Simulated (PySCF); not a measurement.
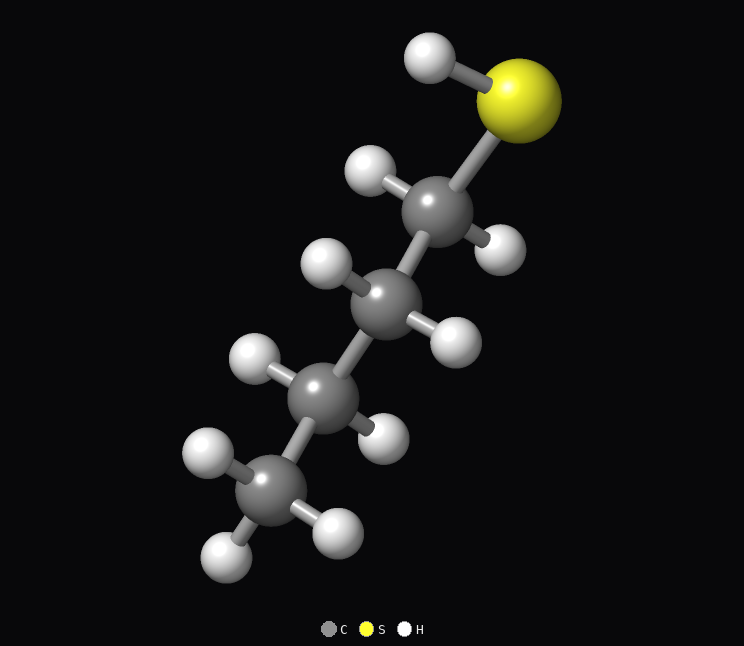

Simulated data, not a measurement (program: PySCF).

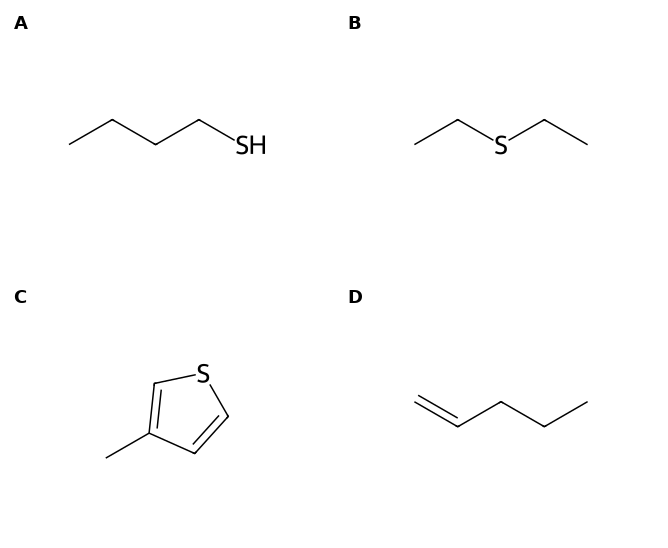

The first picture shows one of the molecules drawn in the second. Which?

Answer. A, `CCCCS`.

Cost: 4 timed runs behind this (inputs of 12 to 15 atoms) needed 16 to 49 s of wall time each, on one thread (processor not recorded).
